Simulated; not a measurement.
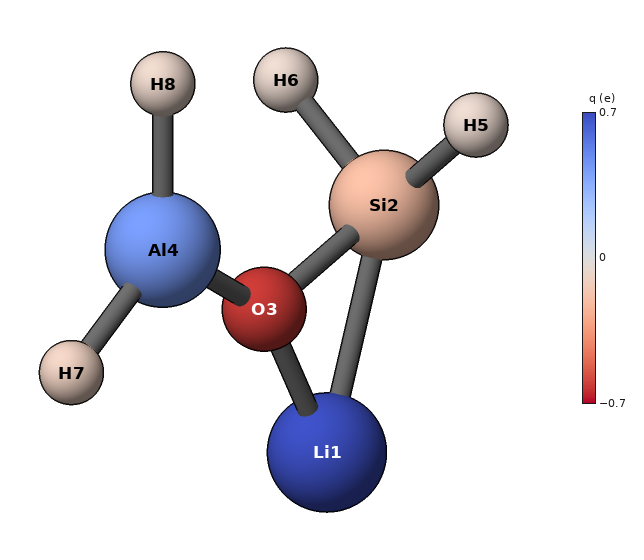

Atoms are coloured by their Mulliken charges. The computed structure is the end point of a PBE0-D4/def2-TZVP optimisation. No frequency run is at hand to confirm it as a minimum. Method: RKS PBE0-D4/def2-TZVP.

Which atom carries the highest charge (most positive or least negative)?

Li1 (0.69 e).

And the lowest?

O3 (−0.62 e).

List the Mulliken charges.

```json
{"atom": "Li1", "value (e)": "0.69"}
{"atom": "Si2", "value (e)": "−0.20"}
{"atom": "O3", "value (e)": "−0.62"}
{"atom": "Al4", "value (e)": "0.43"}
{"atom": "H5", "value (e)": "−0.06"}
{"atom": "H6", "value (e)": "−0.06"}
{"atom": "H7", "value (e)": "−0.10"}
{"atom": "H8", "value (e)": "−0.07"}
```

Mulliken values depend strongly on the basis set and can even reverse the polarity of a bond.

The PBE0-D4/def2-TZVP relaxation behind this (8 atoms in its input) took 61 s on 2 threads (processor not recorded). The program was a development build.
